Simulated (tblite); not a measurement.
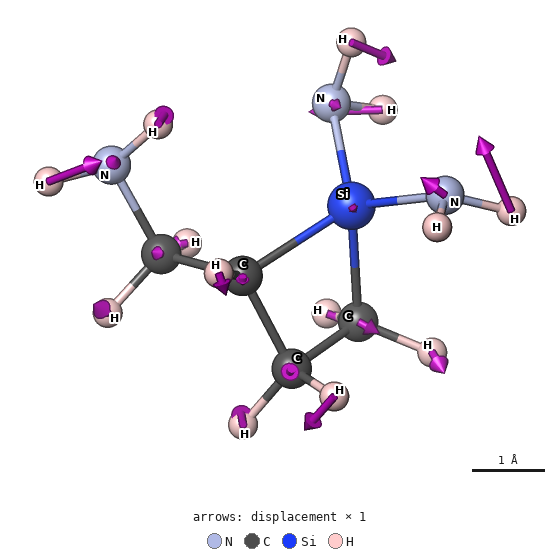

A relaxation of C4H13N3Si. The starting structure is drawn; purple arrows show the displacements, at their true length. The two geometries are superimposed by the best rigid fit.

A ball-and-stick model, seen face on.

Level of theory: GFN2-xTB geometry optimisation, gas phase (tblite 0.8.0). 

Q: What did the optimiser do to the structure, and how much energy did it gain?

A: After 148 geometry steps the energy has fallen by 94.9 kJ/mol. The largest move after the best rigid fit is that of an H atom, 1.26 Å. Largest moves by element: H 1.26 Å, N 0.48 Å, C 0.36 Å, Si 0.12 Å. Some distances before and after: C–Si 1.864 → 1.923 Å, N–Si 1.784 → 1.726 Å, H–N 1.058 → 1.006 Å, C–C 1.500 → 1.544 Å. Among the angles between lasting bonds that change: Si–N–H 104.6° → 118.4°, Si–N–H 106.7° → 118.4°, N–Si–N 115.8° → 104.1°. Among other motions, torsion angles change about N–Si by about 40°, C–N by about 40°, C–C by about 25°.

The GFN2-xTB geometry optimisation behind this (21 atoms in its input) took 2 s on one thread of Arm Neoverse N1, with a peak memory of 0.18 GiB. The host was shared with other jobs.
